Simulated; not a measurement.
The system is Sr2TeSe (invented, alpha-NaFeO2 type), space group R-3m.

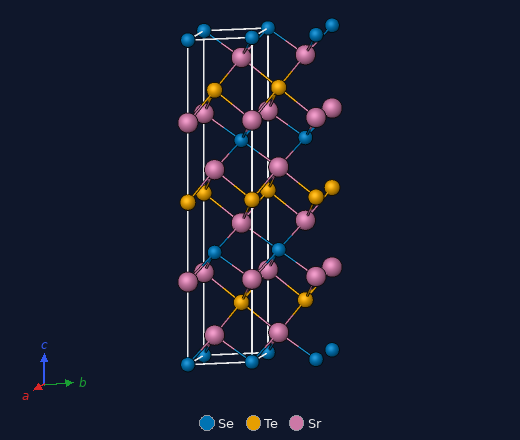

The structure (selenium blue, tellurium orange, strontium pink). Bonds to atoms that aren't drawn are left out. 1×2×1 conventional cells are drawn. Some periodic images of atoms are drawn too.

It takes space group R-3m (No. 166, trigonal). Conventional cell: a = 4.594 Å, b = 4.594 Å, c = 22.598 Å, α = 90.00°, β = 90.00°, γ = 120.00°. Nearest to Se lie 6 Sr at 3.19 Å. Te has 6 Sr at 3.32 Å nearest. Nearest to Sr lie 3 Se at 3.19 Å and 3 Te at 3.32 Å. Farther neighbours and most contacts between anions are not listed.

```
Se Te Sr
1.0
     2.29712    1.32625    7.53274
    -2.29712    1.32625    7.53274
     0.00000   -2.65249    7.53274
Se Te Sr
1 1 2
Direct
  0.00000 0.00000 0.00000
  0.50000 0.50000 0.50000
  0.25500 0.25500 0.25500
  0.74500 0.74500 0.74500
```

Level of theory: DFT PBE, scalar-relativistic, plane waves, PAW; PAW set soft_1. Settings: cutoff 420 eV, 6×6×6 k-mesh, Gaussian occupations, smearing width 0.01 eV, band mesh 12×12×12, PAW set soft 1. Semilocal functionals usually give gaps that are too small, and light masses that are too light along with them. Spin–orbit coupling is left out, which can shift and split bands of the heavier elements. The structure was built on a prototype and is not known to exist; its stability against other structures was not tested.

Question: Give the electronic bands at this level of theory.

The 52 valence electrons fill 26 bands exactly, which allows a gap. The path shows an indirect gap of 1.82 eV (valence top at Γ, conduction bottom at F). The least direct gap is 2.45 eV.

Electronic bands along the path, in eV, zero at the Fermi level of the run; v1 is the highest filled band, c1 the lowest empty one:

```csv
point,v4,v3,v2,v1,c1,c2,c3,c4
Γ,-2.27,-1.11,-0.91,-0.91,1.59,2.56,2.57,2.57
T,-2.10,-2.10,-1.25,-1.25,2.34,2.51,3.20,3.20
H2,-2.60,-2.36,-2.11,-2.00,2.50,2.74,3.88,4.00
jump to H0,-2.60,-2.36,-2.11,-2.00,2.50,2.74,3.88,4.00
L,-2.44,-2.26,-2.20,-1.60,2.02,2.29,4.31,4.56
Γ,-2.27,-1.11,-0.91,-0.91,1.59,2.56,2.57,2.57
S0,-2.61,-2.36,-2.15,-2.01,2.50,3.15,3.33,4.23
jump to S2,-2.61,-2.36,-2.15,-2.01,2.50,3.15,3.33,4.23
F,-2.31,-2.16,-1.73,-1.54,0.91,3.04,3.46,4.20
Γ,-2.27,-1.11,-0.91,-0.91,1.59,2.56,2.57,2.57
```

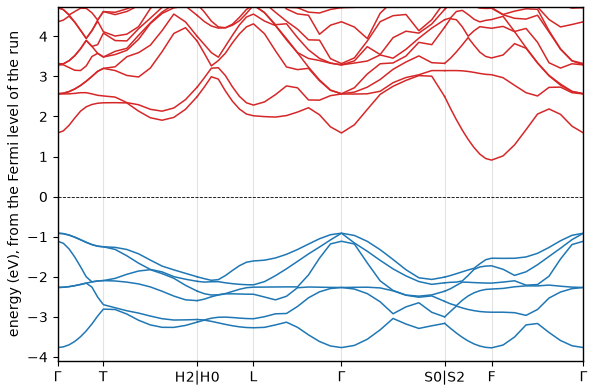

Electronic bands along the path; lines of filled and empty bands in two colours.

Measured cost of this study's runs, whether or not they are used above (PBE, Sr2TeSe, 4 atoms, k-mesh 6×6×6, cutoff 420 eV), all on 4 threads of Arm Neoverse V1, shared host:

| run | dense mesh | runs | wall time |
| --- | --- | --- | --- |
| SCF | – | 1 | 3.1 s |
| relaxation of atoms | – | 1 | 5.6 s |
| SCF, dense-mesh levels and bands, from a saved state | 12×12×12 | 1 | 14 s |
| SCF and states at listed k-points, from a saved state | – | 1 | 11 s |
| relaxation of atoms and states at listed k-points | – | 6 | 8.7 to 17 s each |
| DFPT phonons | – | 1 | 3 min |

Each time is that of one step. Some steps read the files of earlier runs, which need not all be listed here.

[Launcher and loader lines and one remark on files are left out of these logs.]

[Logs are printed without paths, hosts, clocks, repeated set-up lines and the standing remarks that a program may print on its own settings, such as how far it seeks lower states.]

[Hosts, paths, dates, database ids (printed as entryN), source tags and the programs' standing remarks are cut or masked in the printed files.]
